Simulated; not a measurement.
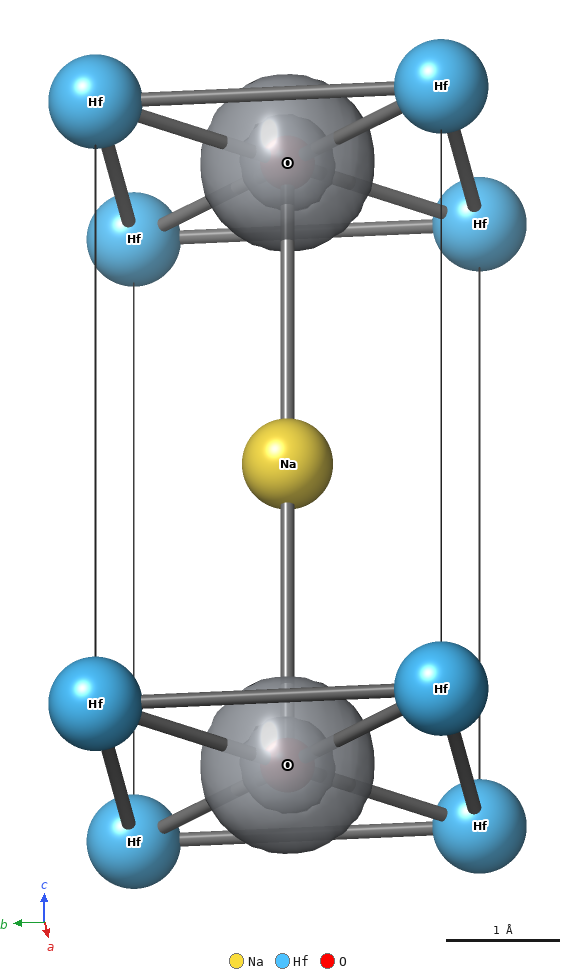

*NaHfO. Isosurface of the ELF at 0.75 (grey), seen at an oblique angle. Only the valence region is drawn (cores and ρ < 0.01 e/Å³ removed). Sticks mark near contacts.*

Space group P4/mmm; a structure generated by program, which may or may not match a known phase; computed without spin polarisation.

Computed with DFT PBE, scalar-relativistic, plane waves, PAW.

In a PAW calculation such maps are meaningful between the atoms, not at the nuclei.

Question: Where are the electrons localised?

Answer: At this value the surface marks out one region wrapped around O (its valence shell), counted in one cell of 3 atoms. Any copies at cell faces, edges or corners count once.

Values along some short contacts:
Hf–O (2.18 Å): the ELF peaks at about 0.80 in the valence shell of O, 0.6 Å from its nucleus, and drops to about 0.10 between the two atoms (no localised pair shows between them). Na–O (2.91 Å): the ELF is about 0.05 at the midpoint (no localised pair shows between them).

Cost: the PBE cell relaxation behind this (3 atoms in its input) took 34 s on one thread of Intel Xeon Gold 6455B (Sapphire Rapids), with a peak memory of 0.57 GiB. The host was shared, and the program was a development build.
